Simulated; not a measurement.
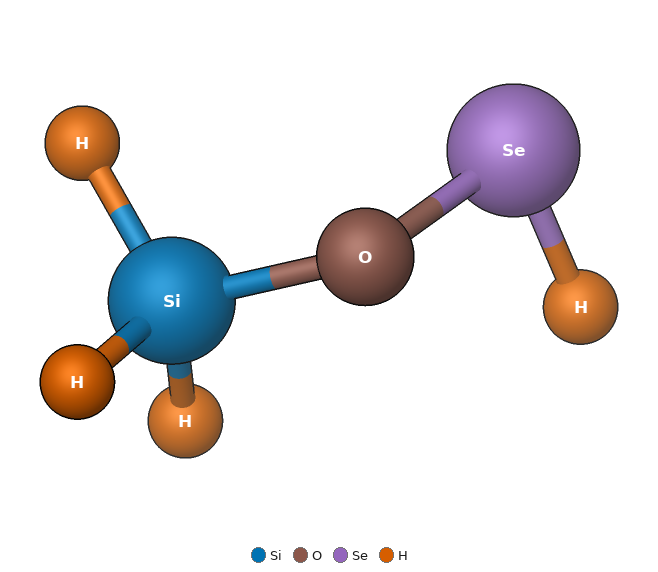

Rendered structure (ball-and-stick style). Every bond is drawn as one stick, whatever its order.

Computed geometry: PBE-D4/def2-SVP optimisation. No frequency run is at hand to confirm it as a minimum.

What does the picture show?

It has 7 atoms: 4 hydrogen, 1 oxygen, 1 selenium and 1 silicon (H₄OSeSi). This geometry has C1 symmetry. Coordination: 1 Si tetrahedral; 1 O bent; 1 Se bent.

Time and hardware: the calculation behind this (7 atoms in its input) took 17 s (wall time) on 2 threads of Arm Neoverse V2. The host was shared, so the time is rough. The program was a development build.
